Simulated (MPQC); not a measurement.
**SiS (SMILES [Si-]#[S+]): levels of theory compared**

Aim: a comparison of 6 runs (HF/STO-3G, HF/3-21G, HF/def2-SVP, HF/aug-cc-pVDZ, PBE0/def2-SVP, MP2/def2-TZVP) of SiS. 

Program for the calculation: MPQC 2.3.1.

1 further run of the same task is left out (set aside as unsound or not needed).

## Step 1: Starting point

SiS has 2 atoms, charge 0, and is taken as a singlet. As SMILES, `[Si-]#[S+]`. Geometry: the measured bond length.

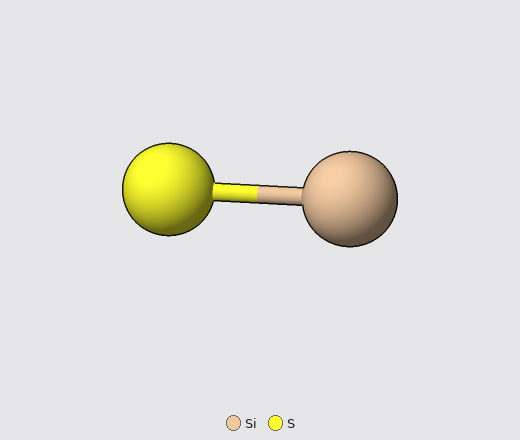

Viewed from a chosen angle; silicon light orange, sulfur yellow.

## Step 2: Energy and forces at HF/STO-3G (run 1)

job.in

```
% SSi
molecule<Molecule>: (
  symmetry = c1
  unit = angstrom
  { atoms geometry } = {
    Si [ 0.000000     0.000000     0.000000 ]
    S  [ 0.000000     0.000000     1.929321 ]
  }
)
basis<GaussianBasisSet>: (
  name = "STO-3G"
  molecule = $:molecule
  basisdir = "."
  puream = yes
)
mpqc: (
  checkpoint = no
  savestate = no
  restart = no
  do_energy = yes
  do_gradient = yes
  optimize = no
  mole<CLHF>: (
    molecule = $:molecule
    basis = $:basis
    total_charge = 0
    memory = 1000000000
    print_evals = yes
    print_npa = yes
    maxiter = 120
    value_accuracy = 1e-08
    guess_wavefunction<CLHF>: (
      molecule = $:molecule
      total_charge = 0
      memory = 1000000000
      value_accuracy = 1e-3
      basis<GaussianBasisSet>: (
        name = "STO-2G"
        molecule = $:molecule
      )
    )
  )
)
```

The basis set STO-3G is read from a file made from the Basis Set Exchange's data (not shown).

Launch:

```sh
$ mpqc job.in > job.out
```

What it wrote:

```text
MPQC: Massively Parallel Quantum Chemistry
[...]
      CLSCF::init: total charge = 0
[...]
      nbasis = 18
[...]
      iter     1 energy = -659.8184671084 delta = 6.04667e-01
[...]
  LUMO is    16   A =   0.240896
  total scf energy = -678.7422780396
[...]
Value of the MolecularEnergy: -678.7422780396
  Gradient of the MolecularEnergy:
      1   -0.0000000000
      2   -0.0000000000
      3   -0.0603484799
      4    0.0000000000
      5    0.0000000000
      6    0.0603484799
  Function Parameters:
    value_accuracy    = 2.503507e-09 (1.000000e-08) (computed)
    gradient_accuracy = 2.503507e-07 (1.000000e-06) (computed)
    hessian_accuracy  = 0.000000e+00 (1.000000e-04)
[...]
      symmetry = c1
[...]
```

It took 0.12 s on 1 thread of Arm Neoverse V1, shared host.

## Step 3: Energy and gradient at HF/3-21G (run 2)

mol.in

```
molecule<Molecule>: (
  symmetry = c1
  unit = angstrom
  { atoms geometry } = {
    Si [ 0.000000     0.000000     0.000000 ]
    S  [ 0.000000     0.000000     1.929321 ]
  }
)
basis<GaussianBasisSet>: (
  name = "3-21G"
  molecule = $:molecule
  basisdir = "."
  puream = yes
)
mpqc: (
  checkpoint = no
  savestate = no
  restart = no
  do_energy = yes
  do_gradient = yes
  optimize = no
  mole<CLHF>: (
    molecule = $:molecule
    basis = $:basis
    total_charge = 0
    memory = 1000000000
    print_evals = yes
    print_npa = yes
    maxiter = 120
    value_accuracy = 1e-08
    guess_wavefunction<CLHF>: (
      molecule = $:molecule
      total_charge = 0
      memory = 1000000000
      value_accuracy = 1e-3
      basis<GaussianBasisSet>: (
        name = "3-21G"
        molecule = $:molecule
      )
    )
  )
)
```

The basis set 3-21G is read from a file made from the Basis Set Exchange's data (not shown).

Launch:

```sh
$ mpqc mol.in > mol.out
```

What it wrote:

```text
MPQC: Massively Parallel Quantum Chemistry
[...]
      CLSCF::init: total charge = 0
[...]
      nbasis = 26
[...]
      iter     1 energy = -682.0242037599 delta = 3.67021e-01
[...]
  LUMO is    16   A =   0.014860
  total scf energy = -682.9784647390
[...]
Value of the MolecularEnergy: -682.9784647390
  Gradient of the MolecularEnergy:
      1   -0.0000000000
      2   -0.0000000000
      3    0.0423356631
      4    0.0000000000
      5    0.0000000000
      6   -0.0423356631
  Function Parameters:
    value_accuracy    = 4.332167e-09 (1.000000e-08) (computed)
    gradient_accuracy = 4.332167e-07 (1.000000e-06) (computed)
    hessian_accuracy  = 0.000000e+00 (1.000000e-04)
[...]
      symmetry = c1
[...]
```

Wall time 0.16 s (1 thread of Arm Neoverse V1, shared host).

## Step 4: Energy and forces at HF/def2-SVP (run 3)

input.in

```
molecule<Molecule>: (
   symmetry = c1
   unit = angstrom
   { atoms geometry } = {
      Si [ 0.000000     0.000000     0.000000 ]
      S  [ 0.000000     0.000000     1.929321 ]
   }
)
basis<GaussianBasisSet>: (
   name = "def2-SVP"
   molecule = $:molecule
   basisdir = "."
   puream = yes
)
mpqc: (
   checkpoint = no
   savestate = no
   restart = no
   do_energy = yes
   do_gradient = yes
   optimize = no
   mole<CLHF>: (
      molecule = $:molecule
      basis = $:basis
      total_charge = 0
      memory = 1000000000
      print_evals = yes
      print_npa = yes
      maxiter = 120
      value_accuracy = 1e-08
      guess_wavefunction<ExtendedHuckelWfn>: (
         molecule = $:molecule
         total_charge = 0
         multiplicity = 1
         basis<GaussianBasisSet>: (
            name = "STO-3G"
            molecule = $:molecule
         )
      )
   )
)
```

The basis set def2-SVP is read from a file made from the Basis Set Exchange's data (not shown).

Launch:

```sh
$ mpqc -o input.out input.in
```

What it wrote:

```text
MPQC: Massively Parallel Quantum Chemistry
[...]
  CLSCF::init: total charge = 0
[...]
  nbasis = 36
[...]
  iter     1 energy = -649.6356657907 delta = 2.70947e-01
[...]
  LUMO is    16   A =   0.034875
  total scf energy = -686.2579366229
[...]
Value of the MolecularEnergy: -686.2579366229
  Gradient of the MolecularEnergy:
      1   -0.0000000000
      2    0.0000000000
      3   -0.0099843321
      4    0.0000000000
      5   -0.0000000000
      6    0.0099843321
  Function Parameters:
    value_accuracy    = 3.922948e-09 (1.000000e-08) (computed)
    gradient_accuracy = 3.922948e-07 (1.000000e-06) (computed)
    hessian_accuracy  = 0.000000e+00 (1.000000e-04)
[...]
      symmetry = c1
[...]
```

Run time: 0.4 s. Hardware: 1 thread of Arm Neoverse V1, shared host.

Runs 4 to 5 aren't shown in full; the table further down has their settings and results.

## Step 5: Energy and gradient at MP2/def2-TZVP (run 6)

mol.in

```
molecule<Molecule>: (
  symmetry = c1
  unit = angstrom
  { atoms geometry } = {
    Si [ 0.000000       0.000000       0.000000 ]
    S  [ 0.000000       0.000000       1.929321 ]
  }
)
basis<GaussianBasisSet>: (
  name = "def2-TZVP"
  molecule = $:molecule
  basisdir = "."
  puream = yes
)
mpqc: (
  checkpoint = no
  savestate = no
  restart = no
  do_energy = yes
  do_gradient = yes
  optimize = no
  mole<MBPT2>: (
    molecule = $:molecule
    basis = $:basis
    memory = 1000000000
    method = mp
    nfzc = 10
    reference<CLHF>: (
      molecule = $:molecule
      basis = $:basis
      total_charge = 0
      memory = 1000000000
      print_evals = yes
      maxiter = 120
      value_accuracy = 1e-08
      guess_wavefunction<CLHF>: (
        molecule = $:molecule
        total_charge = 0
        memory = 1000000000
        value_accuracy = 1e-3
        basis<GaussianBasisSet>: (
          name = "STO-2G"
          molecule = $:molecule
        )
      )
    )
  )
)
```

The basis set def2-TZVP is read from a file made from the Basis Set Exchange's data (not shown).

Launch:

```sh
$ mpqc mol.in > mol.out
```

What it wrote:

```text
MPQC: Massively Parallel Quantum Chemistry
[...]
      CLSCF::init: total charge = 0
[...]
      nbasis = 18
[...]
      iter     1 energy = -659.8184671084 delta = 6.04667e-01
[...]
  LUMO is    16   A =   0.025877
  total scf energy = -686.4962639029
[...]
  MP2 correlation energy [au]:         -0.255620207003
  MP2 energy [au]:                   -686.751884109874
[...]
Value of the MolecularEnergy: -686.7518841099
  Gradient of the MolecularEnergy:
      1    0.0000000000
      2    0.0000000000
      3    0.0076547625
      4   -0.0000000000
      5   -0.0000000000
      6   -0.0076547625
[...]
        symmetry = c1
[...]
```

It took 15 s on 1 thread of Arm Neoverse V1, shared host; peak memory 0.49 GiB.

## Step 6: All runs side by side

| run | level | starting guess | integration grid | energy (Eh) | HOMO energy (eV) | LUMO energy (eV) | HOMO–LUMO gap (eV) | wall time |
| --- | --- | --- | --- | --- | --- | --- | --- | --- |
| 1 | HF/STO-3G | STO-2G | – | -678.742278 | -6.15 | 6.56 | 12.70 | 0.12 s |
| 2 | HF/3-21G | 3-21G | – | -682.978465 | -10.60 | 0.40 | 11.01 | 0.16 s |
| 3 | HF/def2-SVP | huckel STO-3G | – | -686.257937 | -10.54 | 0.95 | 11.49 | 0.4 s |
| 4 | HF/aug-cc-pVDZ | STO-3G | – | -686.484580 | -10.63 | 0.41 | 11.04 | 6.6 s |
| 5 | PBE0/def2-SVP | STO-3G | xfine | -687.214258 | -8.01 | -2.22 | 5.79 | 5.1 s |
| 6 | MP2/def2-TZVP | STO-2G | – | -686.751884 | -10.56 | 0.70 | 11.27 | 15 s |

## Step 7: Outcome

```
                                           quantity          value
                                run 6: total energy  -686.75188 Eh
         run 6: HOMO energy (Hartree–Fock orbitals)      -10.56 eV
         run 6: LUMO energy (Hartree–Fock orbitals)        0.70 eV
       run 6: HOMO–LUMO gap (Hartree–Fock orbitals)       11.27 eV
run 6: correlation energy (10 core orbitals frozen)     -255.6 mEh
                    run 6: largest force on an atom     0.394 eV/Å
```

**Reading.** Over runs 1, 2, 3, 4, 5 the HOMO–LUMO gap runs from 5.79 eV (PBE0/def2-SVP) to 12.70 eV (HF/STO-3G). The two ends differ in method and basis. In run 1 the basis is minimal, so the values are rough. All runs together took 27 s, the longest 15 s.
